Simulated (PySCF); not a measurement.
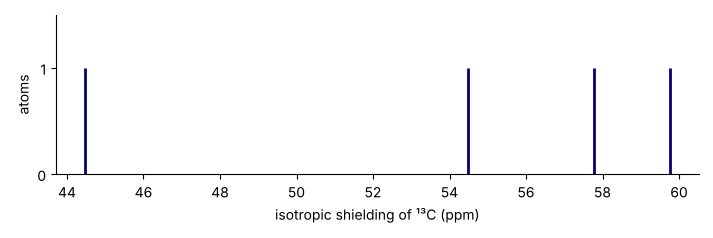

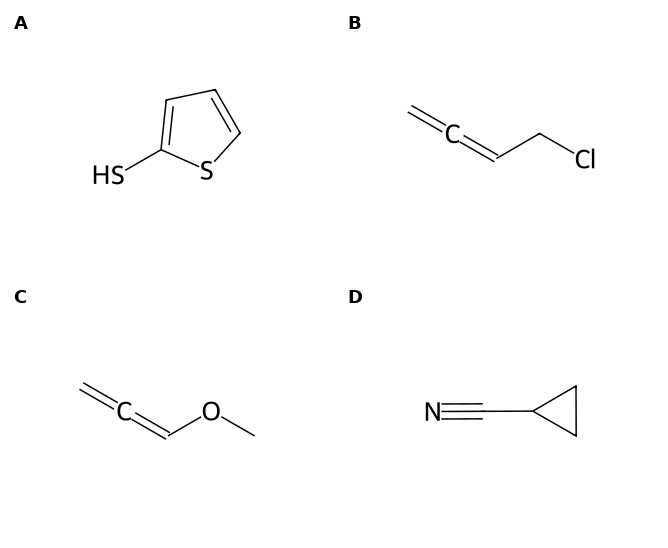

The sticks are computed shieldings of one of the molecules, for one fixed geometry (GFN2-xTB) with near-equal lines merged to their mean. Low shielding means a high chemical shift. Method: GIAO PBE0/pcSseg-1 NMR shielding, non-relativistic, gas phase (PySCF 2.14.0).

Question: Match the spectrum to a structure.

Answer: A, `Sc1cccs1`. Its 4 C atoms give lines at 44.5, 54.5, 57.8, 59.8 ppm.

Cost: 4 timed runs behind this (PBE0/pcSseg-1 NMR shielding; inputs of 10 to 11 atoms) took 5.6 to 13 s of wall time each, on one thread (processor not recorded).
